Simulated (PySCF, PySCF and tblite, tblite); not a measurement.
**C₉H₁₁Cl: telling isomers apart by computed NMR**

Aim: see whether computed shieldings tell isomers of C₉H₁₁Cl apart.

Computed with tblite 0.8.0 (tight binding) and PySCF 2.14.0 (DFT, with response routines of our own); each step states its level. Atoms count from 0 throughout.

## 1. The starting structure

21 atoms, charge 0, multiplicity 1; geometry from: MMFF94s geometry. This is the first candidate.

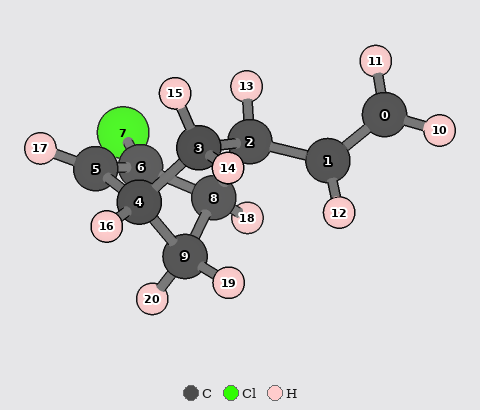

The starting geometry (carbon dark grey, chlorine green, hydrogen pink), atoms numbered.

## 2. GFN2-xTB relaxation, isomer A, conformer 1

Job settings and geometry (Å):

```
{"job": {"xc": "GFN2-xTB", "basis": "xTB", "kind": "relax"}, "charge": 0, "multiplicity": 1}
C      3.162400    -0.020900     0.238800
C      1.944000    -0.322900    -0.266000
C      0.657800     0.076300     0.393300
C     -0.269400    -1.141400     0.695800
C     -1.581000    -0.805200    -0.030200
C     -2.194400     0.416300     0.610600
C     -1.395900     1.448400     0.289400
Cl    -1.544200     3.064200     0.760600
C     -0.250600     0.929100    -0.545900
C     -1.035500    -0.151400    -1.308100
H      4.058200    -0.338200    -0.266500
H      3.262800     0.553400     1.155900
H      1.895600    -0.904600    -1.166700
H      0.861500     0.625900     1.317200
H      0.151900    -2.075300     0.321300
H     -0.427200    -1.261800     1.795400
H     -2.269400    -1.628300    -0.195900
H     -3.071600     0.434100     1.235200
H      0.244400     1.674900    -1.168900
H     -0.389900    -0.817500    -1.895300
H     -1.818300     0.262000    -1.961400
```

Started as:

```bash
> OMP_NUM_THREADS=1 python ens_run.py task.json out
```

One launch serves the whole session.

The program printed:

```text
step      E/eV     max force
  0    -799.74824    1.994
  1    -799.79631    1.716
  2    -799.82669    0.259
  3    -799.83402    0.239
  4    -799.84333    0.271
  5    -799.84647    0.185
  6    -799.84977    0.122
  7    -799.85275    0.124
  8    -799.85531    0.137
  9    -799.85729    0.097
 10    -799.85844    0.078
 11    -799.85932    0.059
 12    -799.86023    0.078
 13    -799.86112    0.085
 14    -799.86180    0.059
 15    -799.86229    0.043
 16    -799.86272    0.044
 17    -799.86310    0.046
 18    -799.86337    0.040
 19    -799.86353    0.027
 20    -799.86353    0.027
 21    -799.86360    0.025
 22    -799.86375    0.038
 23    -799.86379    0.031
 24    -799.86386    0.033
 25    -799.86399    0.029
 26    -799.86404    0.023
 27    -799.86410    0.018
 28    -799.86415    0.019
 29    -799.86419    0.018
 30    -799.86423    0.016
 31    -799.86425    0.014
 32    -799.86427    0.010
 33    -799.86428    0.011
 34    -799.86430    0.010
 35    -799.86431    0.008
 36    -799.86432    0.008
 37    -799.86434    0.009
 38    -799.86435    0.010
 39    -799.86436    0.008
 40    -799.86437    0.005
 41    -799.86437    0.003
```

The energy fell by 0.116 eV, and the atoms moved 0.05 Å (root mean square).

**GFN2-xTB relaxation, isomer A, conformer 2**

Job settings and geometry (Å):

```
{"job": {"xc": "GFN2-xTB", "basis": "xTB", "kind": "relax"}, "charge": 0, "multiplicity": 1}
C      2.910600    -0.579100     0.172600
C      2.024700     0.377900    -0.197100
C      0.623400     0.577400     0.304200
C     -0.052400    -0.555200     1.135500
C     -1.347200    -0.871700     0.365300
C     -2.253800     0.338300     0.427400
C     -1.669600     1.283000    -0.326700
Cl    -2.190400     2.862300    -0.597200
C     -0.382300     0.723300    -0.885100
C     -0.852100    -0.724900    -1.080600
H      3.897600    -0.594200    -0.256700
H      2.672000    -1.350000     0.902500
H      2.372700     1.119500    -0.894400
H      0.628300     1.504400     0.892900
H      0.556200    -1.458500     1.203500
H     -0.263900    -0.227400     2.178900
H     -1.829700    -1.815900     0.591800
H     -3.159900     0.421800     1.002400
H     -0.017600     1.220000    -1.782800
H     -0.028100    -1.410900    -1.328100
H     -1.647400    -0.823000    -1.829000
```

The program printed:

```text
step      E/eV     max force
  0    -799.67767    2.191
  1    -799.72509    1.776
  2    -799.75753    0.263
  3    -799.76498    0.220
  4    -799.77704    0.281
  5    -799.78123    0.231
  6    -799.78595    0.170
  7    -799.78948    0.148
  8    -799.79188    0.114
  9    -799.79363    0.073
 10    -799.79468    0.081
 11    -799.79560    0.079
 12    -799.79667    0.089
 13    -799.79783    0.098
 14    -799.79880    0.072
 15    -799.79951    0.056
 16    -799.80010    0.052
 17    -799.80062    0.050
 18    -799.80105    0.052
 19    -799.80137    0.035
 20    -799.80137    0.035
 21    -799.80150    0.028
 22    -799.80178    0.057
 23    -799.80185    0.040
 24    -799.80193    0.040
 25    -799.80209    0.027
 26    -799.80216    0.026
 27    -799.80226    0.028
 28    -799.80233    0.030
 29    -799.80242    0.030
 30    -799.80251    0.029
 31    -799.80261    0.029
 32    -799.80273    0.026
 33    -799.80288    0.033
 34    -799.80305    0.038
 35    -799.80324    0.034
 36    -799.80342    0.037
 37    -799.80359    0.035
 38    -799.80375    0.034
 39    -799.80393    0.034
 40    -799.80411    0.026
 41    -799.80424    0.023
 42    -799.80432    0.019
 43    -799.80437    0.017
 44    -799.80444    0.019
 45    -799.80454    0.022
 46    -799.80465    0.027
 47    -799.80479    0.025
 48    -799.80493    0.025
 49    -799.80508    0.028
 50    -799.80522    0.028
 51    -799.80533    0.023
 52    -799.80542    0.025
 53    -799.80550    0.023
 54    -799.80558    0.022
 55    -799.80566    0.017
 56    -799.80572    0.017
 57    -799.80577    0.021
 58    -799.80583    0.022
 59    -799.80591    0.024
 60    -799.80603    0.022
 61    -799.80617    0.027
 62    -799.80630    0.027
 63    -799.80642    0.027
 64    -799.80652    0.025
 65    -799.80664    0.026
 66    -799.80678    0.027
 67    -799.80690    0.030
 68    -799.80702    0.048
 69    -799.80717    0.032
 70    -799.80748    0.029
 71    -799.80768    0.031
 72    -799.80797    0.036
 73    -799.80823    0.035
 74    -799.80857    0.045
 75    -799.80898    0.052
 76    -799.80935    0.058
 77    -799.80995    0.048
 78    -799.81068    0.053
 79    -799.81116    0.051
 80    -799.81186    0.059
 81    -799.81239    0.062
 82    -799.81292    0.114
 83    -799.81363    0.062
 84    -799.81421    0.055
 85    -799.81473    0.042
 86    -799.81497    0.052
 87    -799.81525    0.040
 88    -799.81547    0.034
 89    -799.81567    0.037
 90    -799.81585    0.034
 91    -799.81604    0.034
 92    -799.81621    0.031
 93    -799.81629    0.055
 94    -799.81646    0.038
 95    -799.81656    0.021
 96    -799.81667    0.019
 97    -799.81673    0.020
 98    -799.81678    0.016
 99    -799.81681    0.015
100    -799.81684    0.012
101    -799.81686    0.009
102    -799.81687    0.007
103    -799.81688    0.006
104    -799.81689    0.005
105    -799.81690    0.006
106    -799.81691    0.006
107    -799.81691    0.007
108    -799.81693    0.008
109    -799.81694    0.008
110    -799.81695    0.007
111    -799.81696    0.007
112    -799.81697    0.007
113    -799.81698    0.008
114    -799.81699    0.008
115    -799.81700    0.007
116    -799.81701    0.006
117    -799.81702    0.005
118    -799.81703    0.006
119    -799.81703    0.006
120    -799.81704    0.006
121    -799.81704    0.007
122    -799.81705    0.007
123    -799.81706    0.007
124    -799.81707    0.004
125    -799.81707    0.003
```

Gain 0.139 eV; displacement 0.30 Å root mean square.

## 3. GFN2-xTB relaxation, isomer A, conformer 3

Job settings and geometry (Å):

```
{"job": {"xc": "GFN2-xTB", "basis": "xTB", "kind": "relax"}, "charge": 0, "multiplicity": 1}
C      2.838900     0.294700    -0.121400
C      1.969800    -0.548600     0.450900
C      0.513000    -0.342100     0.733000
C     -0.365500    -1.411800    -0.012000
C     -1.404300    -0.574700    -0.765100
C     -2.295200     0.119300     0.232100
C     -1.529700     1.055200     0.815200
Cl    -1.956200     2.127500     2.052700
C     -0.138800     0.984300     0.230600
C     -0.547200     0.619300    -1.202400
H      3.871300     0.022500    -0.249100
H      2.531100     1.272800    -0.481000
H      2.364600    -1.509300     0.811100
H      0.369800    -0.435600     1.812800
H      0.228700    -2.006400    -0.702700
H     -0.839400    -2.101500     0.723900
H     -1.932000    -1.079100    -1.574700
H     -3.320300    -0.122900     0.454800
H      0.444100     1.903700     0.336200
H      0.307400     0.335700    -1.835400
H     -1.119000     1.414100    -1.709900
```

The program printed:

```text
step      E/eV     max force
  0    -799.70970    1.197
  1    -799.75690    0.980
  2    -799.77486    0.324
  3    -799.78377    0.256
  4    -799.79280    0.220
  5    -799.79697    0.154
  6    -799.80103    0.132
  7    -799.80457    0.118
  8    -799.80798    0.141
  9    -799.80994    0.093
 10    -799.81111    0.065
 11    -799.81206    0.059
 12    -799.81321    0.097
 13    -799.81449    0.109
 14    -799.81563    0.082
 15    -799.81650    0.069
 16    -799.81722    0.057
 17    -799.81787    0.056
 18    -799.81838    0.050
 19    -799.81871    0.032
 20    -799.81871    0.032
 21    -799.81885    0.028
 22    -799.81914    0.040
 23    -799.81920    0.039
 24    -799.81929    0.035
 25    -799.81947    0.030
 26    -799.81954    0.028
 27    -799.81964    0.022
 28    -799.81972    0.021
 29    -799.81982    0.024
 30    -799.81993    0.030
 31    -799.82005    0.031
 32    -799.82018    0.028
 33    -799.82031    0.027
 34    -799.82045    0.035
 35    -799.82060    0.030
 36    -799.82072    0.026
 37    -799.82083    0.022
 38    -799.82092    0.025
 39    -799.82101    0.022
 40    -799.82108    0.016
 41    -799.82113    0.016
 42    -799.82116    0.013
 43    -799.82119    0.013
 44    -799.82123    0.019
 45    -799.82129    0.024
 46    -799.82134    0.021
 47    -799.82140    0.016
 48    -799.82146    0.018
 49    -799.82152    0.021
 50    -799.82158    0.020
 51    -799.82163    0.016
 52    -799.82167    0.015
 53    -799.82171    0.017
 54    -799.82175    0.020
 55    -799.82178    0.013
 56    -799.82180    0.009
 57    -799.82181    0.009
 58    -799.82183    0.013
 59    -799.82185    0.016
 60    -799.82187    0.012
 61    -799.82189    0.009
 62    -799.82191    0.007
 63    -799.82192    0.007
 64    -799.82193    0.006
 65    -799.82194    0.006
 66    -799.82195    0.006
 67    -799.82195    0.006
 68    -799.82196    0.005
 69    -799.82196    0.005
 70    -799.82197    0.005
 71    -799.82197    0.005
 72    -799.82198    0.005
 73    -799.82199    0.005
 74    -799.82199    0.006
 75    -799.82200    0.007
 76    -799.82201    0.007
 77    -799.82202    0.006
 78    -799.82202    0.005
 79    -799.82203    0.007
 80    -799.82204    0.008
 81    -799.82205    0.008
 82    -799.82205    0.007
 83    -799.82206    0.007
 84    -799.82206    0.005
 85    -799.82207    0.004
 86    -799.82207    0.004
 87    -799.82207    0.004
```

Relaxing gained 0.112 eV and moved the atoms by 0.08 Å on average (rms).

## 4. Shieldings, isomer A, conformer 1: PBE0/6-31G*

Job settings and geometry (Å):

```
{"job": {"xc": "PBE0", "basis": "6-31G*", "kind": "nmr", "pop": true}, "charge": 0, "multiplicity": 1}
C      3.112150    -0.013564     0.233547
C      1.920959    -0.314008    -0.249309
C      0.630838     0.082713     0.390923
C     -0.281623    -1.126020     0.705435
C     -1.584903    -0.800599    -0.060131
C     -2.172822     0.416869     0.610523
C     -1.381401     1.436456     0.293283
Cl    -1.460856     3.057249     0.833509
C     -0.261516     0.920146    -0.575189
C     -1.012512    -0.175332    -1.336819
H      4.021016    -0.316766    -0.257611
H      3.228638     0.548753     1.145571
H      1.836537    -0.880298    -1.167389
H      0.847361     0.661797     1.291373
H      0.156086    -2.050743     0.329177
H     -0.457144    -1.240045     1.773470
H     -2.260200    -1.644627    -0.174389
H     -3.023539     0.409524     1.264231
H      0.279718     1.666063    -1.150095
H     -0.364268    -0.845785    -1.896313
H     -1.781439     0.225160    -1.995189
```

The program printed:

```text
coarse grid: 18224 points
cycle   1  E = -809.1634179054  dE =  1.676e+00  |g| = 4.529e-01  |ddm| = 4.388e+00
cycle   2  E = -809.1539717553  dE =  9.446e-03  |g| = 5.086e-01  |ddm| = 1.031e+00
cycle   3  E = -809.2175109421  dE = -6.354e-02  |g| = 1.097e-01  |ddm| = 6.116e-01
cycle   4  E = -809.2203854166  dE = -2.874e-03  |g| = 3.784e-02  |ddm| = 1.539e-01
cycle   5  E = -809.2207270231  dE = -3.416e-04  |g| = 1.099e-02  |ddm| = 4.748e-02
cycle   6  E = -809.2207552111  dE = -2.819e-05  |g| = 2.972e-03  |ddm| = 1.694e-02
cycle   7  E = -809.2207573375  dE = -2.126e-06  |g| = 7.845e-04  |ddm| = 3.699e-03
final grid: 171712 points
cycle   8  E = -809.1324368195  dE = -4.870e-05  |g| = 9.445e-03  |ddm| = 3.818e-02
cycle   9  E = -809.1324271148  dE =  9.705e-06  |g| = 1.150e-02  |ddm| = 2.506e-02
cycle  10  E = -809.1324609849  dE = -3.387e-05  |g| = 1.330e-03  |ddm| = 1.512e-02
cycle  11  E = -809.1324614117  dE = -4.267e-07  |g| = 3.430e-04  |ddm| = 1.923e-03
cycle  12  E = -809.1324614382  dE = -2.652e-08  |g| = 1.329e-04  |ddm| = 4.027e-04
cycle  13  E = -809.1324614425  dE = -4.341e-09  |g| = 3.298e-05  |ddm| = 1.570e-04
cycle  14  E = -809.1324614428  dE = -2.706e-10  |g| = 1.106e-05  |ddm| = 4.910e-05
converged SCF energy = -809.1324614428

GIAO shielding tensors (ppm)
atom      isotropic    diamagn.    paramagn.     s11        s22        s33       span
  0 C       85.929     256.892    -170.963    -11.167    100.969    167.984    179.151
  1 C       60.077     253.831    -193.753    -48.880     70.892    158.220    207.099
  2 C      151.174     244.637     -93.463    137.188    151.594    164.740     27.552
  3 C      161.515     248.234     -86.719    146.657    163.005    174.883     28.226
  4 C      152.998     249.055     -96.057    145.731    153.167    160.097     14.366
  5 C       68.779     258.141    -189.362    -18.889     65.662    159.564    178.452
  6 C       55.695     259.130    -203.435    -34.708     75.219    126.573    161.281
  7 Cl     802.494    1145.814    -343.321    622.817    786.492    998.171    375.354
  8 C      141.442     247.053    -105.610    135.617    142.181    146.529     10.912
  9 C      150.715     250.257     -99.542    129.387    153.703    169.055     39.668
 10 H       27.374      29.025      -1.651     24.355     26.127     31.639      7.284
 11 H       27.177      31.992      -4.815     23.562     26.109     31.860      8.297
 12 H       26.414      31.395      -4.980     23.275     24.816     31.152      7.877
 13 H       29.959      33.172      -3.213     25.915     28.980     34.983      9.068
 14 H       30.815      31.756      -0.941     26.345     29.079     37.022     10.677
 15 H       30.735      31.576      -0.841     26.528     28.171     37.505     10.977
 16 H       29.602      30.665      -1.064     25.522     26.702     36.581     11.059
 17 H       26.574      30.111      -3.537     25.000     26.172     28.551      3.551
 18 H       30.011      31.044      -1.033     26.435     29.152     34.446      8.011
 19 H       30.863      32.055      -1.192     25.914     28.411     38.263     12.350
 20 H       30.619      31.294      -0.675     27.114     27.690     37.052      9.937
```

Run time: 30 s. Hardware: 1 thread of Arm Neoverse V2, shared host.

In short: HOMO -6.51 eV, LUMO 0.46 eV; dipole 1.79 D.

## 5. Shieldings, isomer A, conformer 2: PBE0/6-31G*

Job settings and geometry (Å):

```
{"job": {"xc": "PBE0", "basis": "6-31G*", "kind": "nmr", "pop": false}, "charge": 0, "multiplicity": 1}
C      2.929925    -0.401264     0.391516
C      1.969154     0.181723    -0.301126
C      0.609261     0.522617     0.237570
C     -0.049662    -0.620717     1.044540
C     -1.358703    -0.890547     0.267897
C     -2.222161     0.331255     0.467466
C     -1.653658     1.306087    -0.233450
Cl    -2.099461     2.955556    -0.326689
C     -0.418216     0.757513    -0.902853
C     -0.882077    -0.676631    -1.173484
H      3.893676    -0.609657    -0.040480
H      2.799144    -0.690207     1.421330
H      2.148344     0.469648    -1.328817
H      0.701581     1.427337     0.846884
H      0.577684    -1.511014     1.037293
H     -0.246758    -0.342057     2.078084
H     -1.830623    -1.841015     0.502885
H     -3.076318     0.382709     1.114721
H     -0.040232     1.339758    -1.738559
H     -0.070384    -1.341304    -1.463873
H     -1.689437    -0.732847    -1.901326
```

The program printed:

```text
coarse grid: 18224 points
cycle   1  E = -809.1598486297  dE =  1.679e+00  |g| = 4.561e-01  |ddm| = 4.385e+00
cycle   2  E = -809.1465085228  dE =  1.334e-02  |g| = 5.260e-01  |ddm| = 1.044e+00
cycle   3  E = -809.2143688414  dE = -6.786e-02  |g| = 1.090e-01  |ddm| = 6.334e-01
cycle   4  E = -809.2172049665  dE = -2.836e-03  |g| = 3.919e-02  |ddm| = 1.557e-01
cycle   5  E = -809.2175660250  dE = -3.611e-04  |g| = 1.181e-02  |ddm| = 4.991e-02
cycle   6  E = -809.2175989901  dE = -3.297e-05  |g| = 3.067e-03  |ddm| = 1.794e-02
cycle   7  E = -809.2176012494  dE = -2.259e-06  |g| = 8.794e-04  |ddm| = 3.834e-03
final grid: 171712 points
cycle   8  E = -809.1292909580  dE = -5.079e-05  |g| = 9.289e-03  |ddm| = 3.993e-02
cycle   9  E = -809.1292810160  dE =  9.942e-06  |g| = 1.144e-02  |ddm| = 2.468e-02
cycle  10  E = -809.1293144367  dE = -3.342e-05  |g| = 1.186e-03  |ddm| = 1.475e-02
cycle  11  E = -809.1293147758  dE = -3.391e-07  |g| = 3.069e-04  |ddm| = 1.729e-03
cycle  12  E = -809.1293147958  dE = -1.998e-08  |g| = 1.300e-04  |ddm| = 4.105e-04
cycle  13  E = -809.1293148000  dE = -4.139e-09  |g| = 3.900e-05  |ddm| = 1.684e-04
cycle  14  E = -809.1293148003  dE = -3.797e-10  |g| = 9.573e-06  |ddm| = 5.087e-05
converged SCF energy = -809.1293148003

GIAO shielding tensors (ppm)
atom      isotropic    diamagn.    paramagn.     s11        s22        s33       span
  0 C       82.075     257.527    -175.451    -22.229     93.877    174.578    196.807
  1 C       56.571     253.079    -196.508    -50.574     65.928    154.358    204.932
  2 C      156.425     245.397     -88.972    144.252    153.894    171.129     26.877
  3 C      157.141     248.887     -91.746    136.258    164.153    171.014     34.756
  4 C      153.342     248.622     -95.280    147.066    151.715    161.245     14.179
  5 C       68.701     258.246    -189.545    -20.253     66.315    160.041    180.295
  6 C       56.634     259.642    -203.009    -33.683     77.980    125.604    159.287
  7 Cl     801.606    1145.530    -343.924    620.163    786.482    998.173    378.010
  8 C      140.472     248.077    -107.605    132.815    138.417    150.183     17.368
  9 C      149.658     250.385    -100.727    129.701    151.536    167.737     38.036
 10 H       26.960      28.853      -1.894     24.009     26.039     30.832      6.823
 11 H       27.074      32.534      -5.460     23.017     25.699     32.506      9.489
 12 H       26.070      30.567      -4.497     22.545     24.875     30.789      8.244
 13 H       29.734      31.404      -1.670     24.769     29.139     35.296     10.527
 14 H       30.438      33.347      -2.909     25.622     29.185     36.507     10.885
 15 H       30.406      32.364      -1.958     26.167     28.295     36.756     10.590
 16 H       29.627      30.919      -1.291     25.431     26.819     36.633     11.202
 17 H       26.553      30.100      -3.547     24.971     26.053     28.635      3.664
 18 H       29.978      31.499      -1.521     25.952     29.174     34.809      8.856
 19 H       30.960      31.942      -0.982     26.285     28.725     37.870     11.585
 20 H       30.655      31.517      -0.862     27.154     27.755     37.057      9.902
```

Wall time 28 s (1 thread of Arm Neoverse V2, shared host).

In short: HOMO -6.58 eV, LUMO 0.51 eV; dipole 1.71 D.

(Part 1 of 4 ends here.)
